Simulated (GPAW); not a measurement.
# Charge redistribution in MgAu

MgAu in the cubic space group Pm3̄m, a = 3.310 Å. Plotted is the PBE density from GPAW (a 450 eV cutoff and 7 × 7 × 7 k-points) minus the superposed densities of free spherical atoms, in a plane that holds the shortest Au–Mg distance. The geometry is the one relaxed with PBE. Red marks more electrons than in the free atoms, blue fewer; grey discs hide the 0.65 Å about each nucleus in or near the plane. Values under −0.08 e/Å³, found near nuclei, share the last colour.

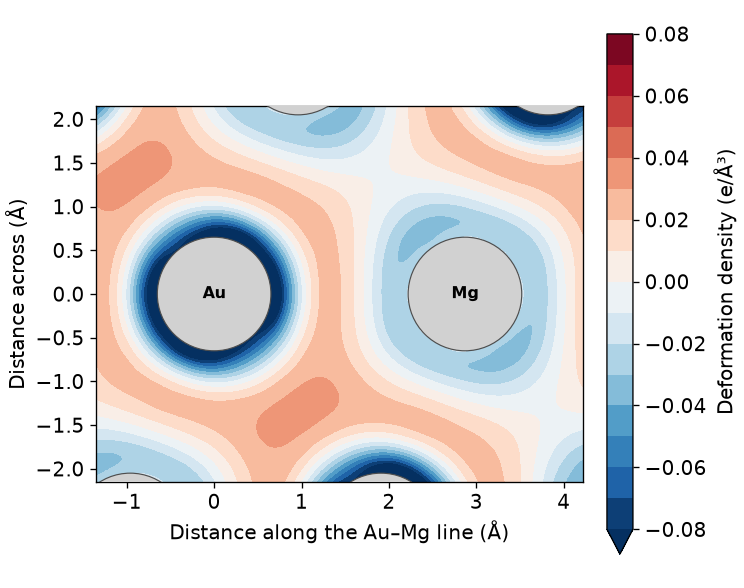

Au and Mg are 2.87 Å apart, and the deformation density between them is highest about halfway, at 0.028 e/Å³. There is no strong ridge between the nuclei, as is usual for metals, whose bonding electrons are spread over the whole crystal. Summed over the region nearest to each atom, the charges are Au −0.04 e and Mg +0.04 e (positive: electrons lost). The structure is taken as given: this run doesn't tell whether it is the form that the compound takes at room conditions.

Unless a measurement is named, the values are calculated.

The run (GPAW, SCF and density, PBE, MgAu, 2 atoms, k-mesh 7×7×7, cutoff 450 eV) took 5.7 s on 4 MPI ranks of Arm Neoverse V1, shared host.
